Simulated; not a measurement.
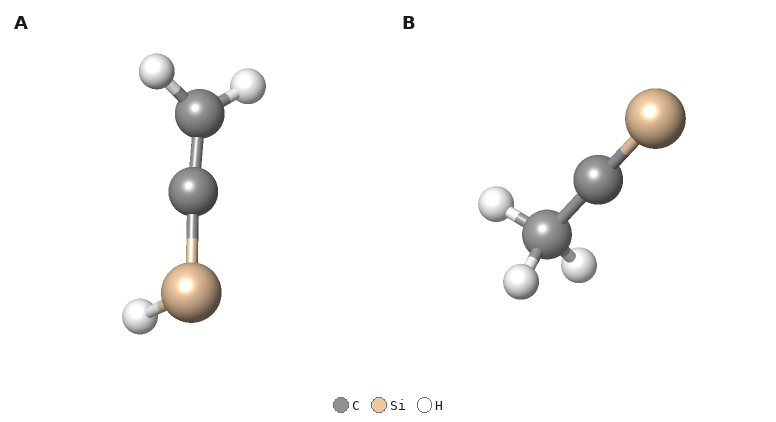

2 stationary structures of one formula. The species has charge −1 and is a spin singlet. Geometries: PBE0-D4/def2-TZVPD. Electronic energies: ωB97M-V/def2-TZVPPD, without zero-point energy. No frequency run is at hand to confirm each as a minimum.

Which structure is the most stable?

Answer. B is lowest; A lies 4.4 kJ/mol above it (Cs).

Give E(B) − E(A) in kJ/mol at these levels too: ωB97M-V/def2-TZVPPD; PBE0-D4/def2-TZVPPD; B3LYP-D4/def2-TZVPPD; PBE0-D4/def2-TZVPD; PBE-D4/def2-TZVPPD; r2SCAN-D4/def2-TZVPPD; RHF-CCSD(T) (frozen core)/def2-TZVPPD.

```csv
level,E(B) − E(A) (kJ/mol)
ωB97M-V/def2-TZVPPD,−4.4
PBE0-D4/def2-TZVPPD,−5.8
B3LYP-D4/def2-TZVPPD,+2.4
PBE0-D4/def2-TZVPD,−5.2
PBE-D4/def2-TZVPPD,−2.1
r2SCAN-D4/def2-TZVPPD,−4.1
RHF-CCSD(T) (frozen core)/def2-TZVPPD,−17.3
```

Timing: 14 timed runs behind this (inputs of 6 atoms) took 0.95 to 13 s of wall time each (median 1.8 s), on 2 threads of AMD EPYC 9R14. The hosts were shared, so the times are rough. The program was a development build.
